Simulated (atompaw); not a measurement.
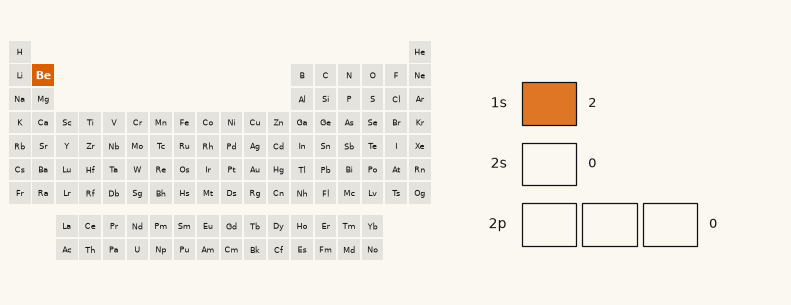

Figure 1. Left, the place of beryllium in the periodic table; right, the valence shells of the reference configuration: a box for each of the 2l + 1 orbitals, shaded by the share of the shell that is filled, with the electron count at the right.

# Pseudopotential generation, with input and output: Be

System: beryllium (Be, Z = 4), core none, reference valence 1s2 2s0 2p0 (an ion of charge +2), valence charge 4.
Method: PAW (atompaw) potential, PBEsol, scalar-relativistic, made with atompaw 4.2.0.5.

**Input file**
```
Be 4
GGA-PBESOL scalarrelativistic loggrid 1500 logderivrange -12 5 426
2 2 0 0 0 0
2 0 0
2 1 0
0 0 0
v
v
v
2
3.00 2.20 1.66 2.90
n
y
1.95
n
y
0.35
y
3.1
n
custom rrkj gramschmidtortho besselshape
3 -0.5 ultrasoft
0.50
0.75
3.00
3.00
3.00
3.00
```

The lines that ask for output files, and the closing END, are left off the end of the input.

Launched with:
```bash
atompaw < Be.input > Be.log
```

**The program's output**
```
 Completed calculations for Be (AE)

 Exchange-correlation type: GGA, Perdew-Burke-Ernzerhof modified (PBEsol)

 Radial integration grid is logarithmic
 r0 =   1.7861479E-03 h =   7.1445917E-03   n =      1500 rmax =   8.0000000E+01

 Scalar relativistic calculation

 AEatom converged in  15 iterations
   nz     =   4.00
   delta  =       7.514150072434E-17

 All Electron Orbital energies:
  n  l      occupancy      energy
  1  0      2.0000000E+00 -9.6571222E+00
  2  0      0.0000000E+00 -1.5208088E+00
  2  1      0.0000000E+00 -1.2581702E+00

 Total energy
   Total                    :      -27.07242858846156

 ---
 Completed calculations for Be (SC)

 Exchange-correlation type: GGA, Perdew-Burke-Ernzerhof modified (PBEsol)

 Radial integration grid is logarithmic
 r0 =   1.7861479E-03 h =   7.1445917E-03   n =      1500 rmax =   8.0000000E+01

 Scalar relativistic calculation

 SCatom converged in   1 iterations
   nz     =   4.00
   delta  =       2.231724362702E-19

 Valence Electron Orbital energies:
  n  l      occupancy      energy
   1  0      2.0000000E+00 -9.6571222E+00
   2  0      0.0000000E+00 -1.5208088E+00
   2  1      0.0000000E+00 -1.2581702E+00

 Total energy
   Total                    :      -27.07242858846137
   Valence                  :      -27.07242858846134

 PAW parameters:
       lmax =            2
         rc =    3.0104459872666647
        irc =         1041
   rc_shape =    2.2136824429326598
    rc_vloc =    1.6629726837333376
    rc_core =    2.9047394598827521
   Vloc: Non norm-conserving form with l= 3;e=  -5.0000E-01
   Projector type: RRKJ pseudization + Gram-Schmidt ortho.
   Bessel compensation charge shape zeroed at   2.2137E+00

 Number of basis functions     6
 No.   n  nodes  l      Energy         Cp coeff         Occ
  1    1    0    0   -0.9657122E+01  0.1000000E+01  0.2000000E+01
  2    2    1    0   -0.1520809E+01  0.2102511E+00  0.0000000E+00
  3    2    0    1   -0.1258170E+01  0.1000000E+01  0.0000000E+00
  4  999    1    1    0.1950000E+01 -0.8903433E+00  0.0000000E+00
  5  999    0    2    0.3500000E+00  0.1000000E+01  0.0000000E+00
  6  999    1    2    0.3100000E+01  0.6258030E+03  0.0000000E+00

 Eigenvalues of overlap operator (in the basis of projectors):
    1        4.09153449E-01
    2        4.58724012E-01
    3        1.09529218E+00
    4        8.28806188E+00
    5        1.49924946E+02
    6        1.67626829E+05

 Orbital leakage outside PAW augmentation regions
   orb  is_core?  %out_of_sphere
   1 0    F           0.00
   2 0    F          12.84
   2 1    F          13.04

 Summary of PAW energies
   Total valence energy     :    -27.07242851991394
   Smooth energy            :     14.83384497068521
   One center               :    -41.90627349059915
   Smooth kinetic           :     18.58205554128851
   Vloc energy              :     -4.44705203534278
   Smooth exch-corr         :     -3.50146776315630
   One-center xc            :     -0.86225364018748
```

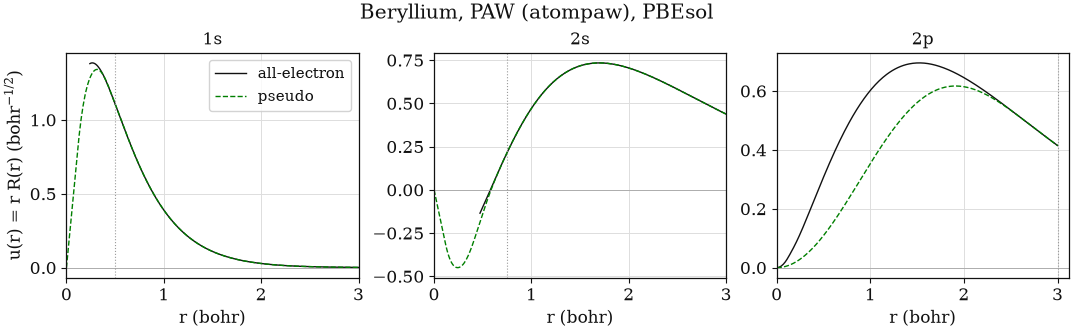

Figure 2. Pseudo-waves (dashed) against the all-electron radial functions (solid). Dotted lines mark the matching radii. The innermost oscillations of some all-electron curves aren't drawn. Pseudo-waves: 1s has no node; 2s has a node at about 0.6 bohr; 2p has no node. A node in 2s is allowed, since a lower shell of the same l is also in the valence.

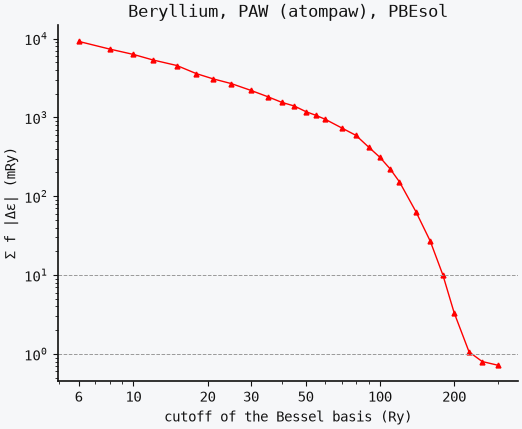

Figure 3. The pseudo-atom Hamiltonian at the reference potential is diagonalised in spherical Bessel functions (20 bohr box) up to the cutoff. Curve: occupation-weighted sum of the valence levels' distances from their values at 400 Ry.

- Cutoffs for 10 and 1 mRy in the occupation-weighted sum of levels: 200 Ry and 260 Ry, on the ladder of cutoffs that was run.
- Error at 35 Ry: about 1800 mRy.

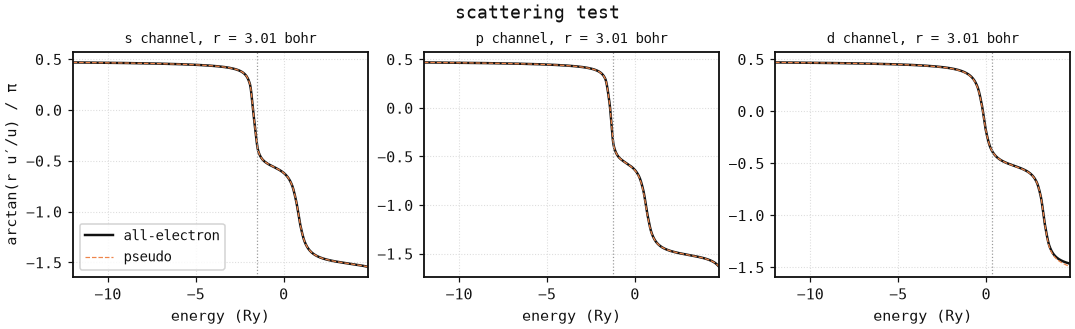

Figure 4. Unwrapped phase arctan(r u′/u) in units of π against energy, all-electron (solid) and pseudo (dashed); the pseudo phase is matched to the all-electron one at the reference energy. Here u = r R(r). The dotted line marks the reference energy of the channel.

- Range over which the phases agree within 0.05 rad: s: over the whole range drawn; p: over the whole range drawn; d: up to about 4.1 Ry.
- Poles, where the radial function vanishes at the test radius: s: all-electron at -1.1 and 3.3 Ry, pseudo at -1.1 and 3.3 Ry; p: all-electron at -0.9 and 2.7 Ry, pseudo at -0.9 and 2.7 Ry; d: all-electron at 1.2 Ry, pseudo at 1.2 Ry.
- Ghost states: the plot shows none: the two phases stay within 0.10 rad of each other in all channels drawn. The separate test gives: no ghost state below the valence levels in the s, p, d, f channels.

**Key numbers**

- outcome: generated
- cutoffs needed: 200 Ry and 260 Ry (the cutoffs, on a coarse ladder, from which the occupation-weighted sum of valence levels, in a spherical-Bessel basis at the reference potential, stays within 10 and 1 mRy of its value at 400 Ry); ghost states and empty shells don't enter this sum
- ghost test: no ghost state below the valence levels in the s, p, d, f channels (spherical-Bessel basis up to 400 Ry, 20 bohr box)
- lowest eigenvalue of the overlap operator S in a Bessel basis (separate test): 0.42 (s channel)
- overlap eigenvalues printed by atompaw (projector basis): 0.409, 0.459, 1.1, 8.29, 150, 1.68e+05
- share of each valence orbital outside the PAW sphere: 1s 0 %, 2s 13 %, 2p 13 %
- range over which the phases arctan(r u′/u) at the test radius agree within 0.05 rad (a looser test near the poles than one of phase shifts): s: over the whole range computed; p: over the whole range computed; d: up to about 4.1 Ry
- valence energy, all-electron and PAW: −27.0724 and −27.0724 Ry
- hardware: 1 CPU thread, shared host

**Notes**

The largest overlap eigenvalue is huge, which shows projectors of very large norm; these can arise where the partial waves of a channel are much alike inside the sphere.

Run time: the atompaw run behind this needed 0.5 s on one thread (processor not recorded).
